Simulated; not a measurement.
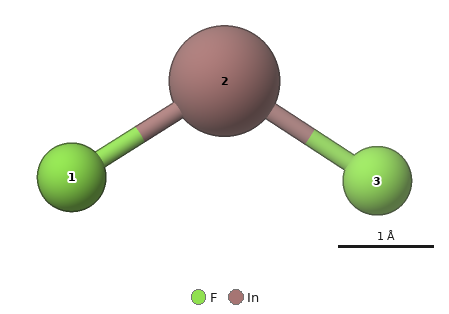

The input geometry (ball-and-stick view, seen on its broad side; atoms are numbered from 1 in the order of the input). Sticks mark near contacts. Bond lengths as drawn: F–In 1.92 Å.

Run report: InF$_{2}$, geometry relaxation

- system: InF$_{2}$, multiplicity 2
- method: B3LYP/def2-SVP, UKS, core potentials def2-SVP

Figures and captions count atoms from 1; the log counts them from 0 in places.

## What the program printed
```
The last accepted step is kept in runs//last_step.txt (removed where the run ends without a failure and the disk answers)
Functional definition: B3LYP
  name "B3LYP"
  parameter a0 = 0.2
  parameter ax = 0.72
  parameter ac = 0.81
  exchange = (1 - a0 - ax)*slater_x + ax*b88_x + a0*exact_x
  correlation = (1 - ac)*vwn_rpa_c + ac*lyp_c
651 factors; integrals over basis functions are off by at most 1.7e-4 eV
mean field evaluation 1: about -10599.9347 eV, gradient 3.9e1 eV
mean field evaluation 2: about -10562.0759 eV, gradient 1.1e2 eV
mean field evaluation 4: about -10605.4582 eV, gradient 1.4e0 eV
mean field evaluation 8: about -10605.4929 eV, gradient 9.0e-2 eV
mean field evaluation 16: about -10605.4930 eV, gradient 1.8e-5 eV
mean field -10605.49295185 eV, -389.7446773193 hartree, gradient 1.8e-5 eV, S^2 0.752617; 0 other end points of the search recorded, 0 dependent functions left out
the calculation of the forces begins
reference -10605.49315881 eV, -389.7446849247 hartree; 20, 19 occupied and 34, 35 virtual orbitals, 651 factors
relax step   1: F+E_penalty+E_count = -10605.49295185 eV  Δ(F+E_penalty+E_count) = +0.000e0 eV  max|allowed force component| = 1.231e0 eV/Å  Δτ_max = 0.0000 Å  (28 SCF iters, accepted)
these checks for a lower state are left out or cut short: starts, cluster_reference, orbital_swaps, neighbouring_geometries, increment
651 factors; integrals over basis functions are off by at most 1.8e-4 eV
mean field -10605.57208625 eV, -389.7475854548 hartree, gradient 2.0e-5 eV, S^2 0.753232; 0 other end points of the search recorded, 0 dependent functions left out
the calculation of the forces begins
reference -10605.57229324 eV, -389.7475930614 hartree; 20, 19 occupied and 34, 35 virtual orbitals, 651 factors
relax step   2: F+E_penalty+E_count = -10605.57208625 eV  Δ(F+E_penalty+E_count) = -7.913e-2 eV  max|allowed force component| = 1.979e-1 eV/Å  Δτ_max = 0.0536 Å  (32 SCF iters, accepted)
these checks for a lower state are left out or cut short: starts, cluster_reference, orbital_swaps, neighbouring_geometries, increment
651 factors; integrals over basis functions are off by at most 1.8e-4 eV
mean field evaluation 32: about -10605.5760 eV, gradient 1.1e-5 eV
mean field -10605.57598047 eV, -389.7477285645 hartree, gradient 1.1e-5 eV, S^2 0.753416; 0 other end points of the search recorded, 0 dependent functions left out
the calculation of the forces begins
reference -10605.57618740 eV, -389.7477361690 hartree; 20, 19 occupied and 34, 35 virtual orbitals, 651 factors
relax step   3: F+E_penalty+E_count = -10605.57598047 eV  Δ(F+E_penalty+E_count) = -3.894e-3 eV  max|allowed force component| = 1.494e-2 eV/Å  Δτ_max = 0.0245 Å  (32 SCF iters, accepted)
these checks for a lower state are left out or cut short: starts, cluster_reference, orbital_swaps, neighbouring_geometries, increment
651 factors; integrals over basis functions are off by at most 1.8e-4 eV
mean field -10605.57628198 eV, -389.7477396449 hartree, gradient 2.1e-5 eV, S^2 0.753436; 0 other end points of the search recorded, 0 dependent functions left out
the calculation of the forces begins
reference -10605.57648893 eV, -389.7477472504 hartree; 20, 19 occupied and 34, 35 virtual orbitals, 651 factors
relax step   4: F+E_penalty+E_count = -10605.57628198 eV  Δ(F+E_penalty+E_count) = -3.015e-4 eV  max|allowed force component| = 3.488e-3 eV/Å  Δτ_max = 0.0107 Å  (25 SCF iters, accepted)
```

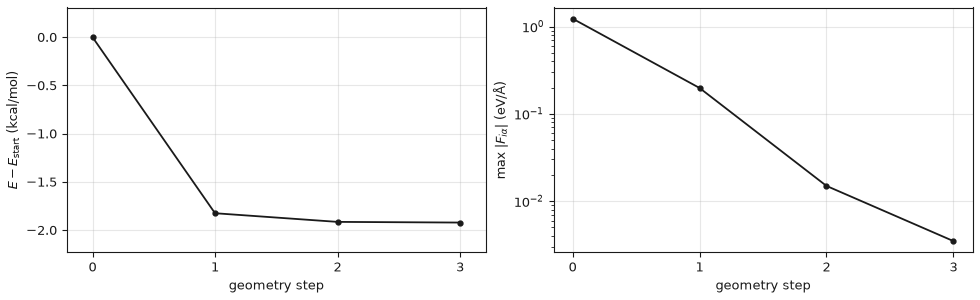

Progress of the relaxation, step by step (the first geometry is step 0 here and step 1 in the log).

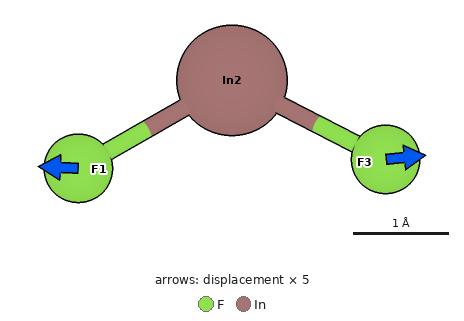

The starting structure with the displacements as blue arrows, magnified 5 times (ball-and-stick view, seen at a tilt). The two geometries are laid on each other by the best rigid fit. Over 3 geometry steps the energy falls by 1.92 kcal/mol. Largest force component: 1.2 eV/Å at the start, 0.0035 eV/Å at the end. The largest moves after the best rigid fit, 0.087 Å, are those of F1 and F3. Largest moves by element: F 0.087 Å, In 0.015 Å. Among the contacts that change: F1–In2 1.923 → 1.985 Å. Among the angles that change: F1–In2–F3 114.8° → 118.6°. (Atoms are counted from 1 in the order of the input.)

```
651 factors; integrals over basis functions are off by at most 1.8e-4 eV
mean field -10605.57628198 eV, -389.7477396449 hartree, gradient 2.1e-5 eV, S^2 0.753436; 1 other end points of the search recorded, 0 dependent functions left out
the calculation of the forces begins
reference -10605.57648893 eV, -389.7477472504 hartree; 20, 19 occupied and 34, 35 virtual orbitals, 651 factors
Total energy: -10605.57648893 eV, -389.7477472504 hartree
Atom 0 at     0.576793     0.681001     1.804968 Å, force    -0.001719     0.001101    -0.001837 eV/Å
Atom 1 at     0.056462    -0.048042     0.034062 Å, force     0.003488    -0.002696     0.003202 eV/Å
Atom 2 at     0.833145    -1.779558    -0.546431 Å, force    -0.001770     0.001594    -0.001365 eV/Å
Dipole moment:    -0.388146     0.300001    -0.356245 e Å
```

## Trajectory as extended XYZ (Å, eV, eV/Å), 4 frames, from step=1 to step=4
```
3
Properties=species:S:1:pos:R:3:forces:R:3 step=1 energy=-10605.49295
F     0.5882    0.6146    1.7496    0.3629   0.5051   1.2313
In    0.0467   -0.0405    0.0251   -0.9040   0.6989  -0.8296
F     0.8315   -1.7207   -0.4821    0.5411  -1.2040  -0.4018
3
Properties=species:S:1:pos:R:3:forces:R:3 step=2 energy=-10605.57209
F     0.5860    0.6518    1.7882    0.0429   0.1054   0.1979
In    0.0430   -0.0377    0.0217   -0.1173   0.0907  -0.1076
F     0.8374   -1.7607   -0.5173    0.0744  -0.1961  -0.0902
3
Properties=species:S:1:pos:R:3:forces:R:3 step=3 energy=-10605.57598
F     0.5807    0.6717    1.8014   -0.0082   0.0127  -0.0003
In    0.0501   -0.0431    0.0282    0.0149  -0.0115   0.0137
F     0.8356   -1.7752   -0.5370   -0.0068  -0.0011  -0.0134
3
Properties=species:S:1:pos:R:3:forces:R:3 step=4 energy=-10605.57628
F     0.5768    0.6810    1.8050   -0.0017   0.0011  -0.0018
In    0.0565   -0.0480    0.0341    0.0035  -0.0027   0.0032
F     0.8331   -1.7796   -0.5464   -0.0018   0.0016  -0.0014
```

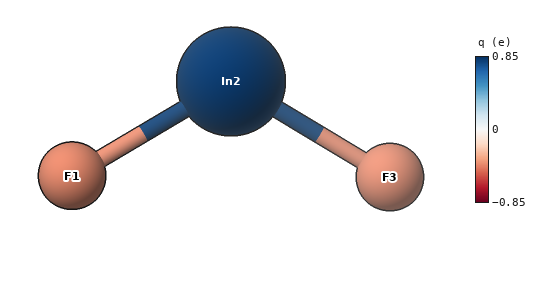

Mulliken charges, as the colour of each atom (ball-and-stick view, seen on its broad side; atoms are numbered from 1 in the order of the input). By element: F −0.40 and In +0.81 e.

The run was set up as follows.

## The input
```yaml
crystal:
  periodic: [false, false, false]
  atoms:
    - {symbol: F, position_ang: [0.588200, 0.614600, 1.749600]}
    - {symbol: In, position_ang: [0.046700, -0.040500, 0.025100]}
    - {symbol: F, position_ang: [0.831500, -1.720700, -0.482100]}
basis:
  gaussian:
    orbitals: def2-SVP
magnetization:
  spin_polarized: true
  initial_magnetization: 1
hamiltonian:
  xc: {name: B3LYP}
relax: {}
```

Command:
```bash
dft run job.yaml --threads 1 --pin off --max-ram 3480MiB --events-out events.jsonl --progress --plain --runs-dir runs
```

## Results in brief

```tsv
quantity	value
outcome	converged
total energy	−389.747747 hartree
basis functions	54
largest force	0.005 eV/Å
⟨S²⟩	0.753
SCF solution under orbital rotations	stable
dipole moment	2.91 D
hardware	1 thread of Arm Neoverse V1, 24 GiB of memory available, shared host
wall time	14 s
peak memory	0.14 GiB
```
